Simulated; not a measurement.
# The potential step between two gates: 1T-ZrSe2 bilayer, AA

Two oppositely charged gates put a neutral stack in a displacement field D. The voltage between them is D/ε₀ times an electrical distance, shorter than the real one because the stack screens.

**Method.** Plane waves with PAW datasets (the program's set soft_2), PBE-D3(BJ); isolated slab, charged sheets 5 Å from the outer atoms behind model barriers, atoms held. Voltages count from the uncharged case.

```tsv
run	D/ε₀ (V/nm)	step in an electron's potential, upper less lower gate (eV)
run 1	−1.810	−1.562
run 2	0.000	0.000
run 3	0.905	0.782
run 4	1.810	1.562
run 5	2.714	2.341
run 6	3.619	?
```

**Question.** What value belongs in the row marked “?”, and how far can the other rows tell?

A least-squares line through the 5 rows shown has slope 0.8628 and intercept 0.0001; no row lies more than 0.001 eV off it. The size of the slope, 0.863 nm, is the electrical distance; the sheets are 1.925 nm apart, and screening reaches beyond the outer atoms. At 3.619 it gives 0.8628 × 3.619 + 0.0001 = 3.123 eV, beyond the rows fitted. Rounding and scatter of the rows alone allow about ±0.001 eV there.

The run itself gives 3.114 eV: a miss of −0.009 eV, or 0.3 % of the value. Screening stays linear to within 1 % over this range.

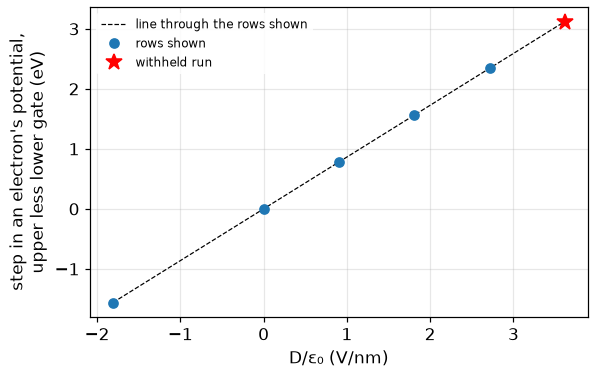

The fit and the withheld run.

**Limits.** The gates are model sheets, not atoms.

Measured cost of this study's runs, whether or not they are used above (PBE-D3(BJ), ZrSe2, 6 atoms, cutoff 420 eV), all on 4 threads of Intel Xeon Platinum 8488C (Sapphire Rapids), shared host:

| run | k-mesh | runs | wall time |
| --- | --- | --- | --- |
| cell relaxation | 12×12×1 | 1 | 64 s |
| SCF, bands and DOS | 24×24×1 | 3 | 69 to 77 s each |
| SCF and bands | 24×24×1 | 3 | 73 to 74 s each |

[Logs are printed without paths, hosts, clocks, repeated set-up lines and the standing remarks that a program may print on its own settings, such as how far it seeks lower states.]
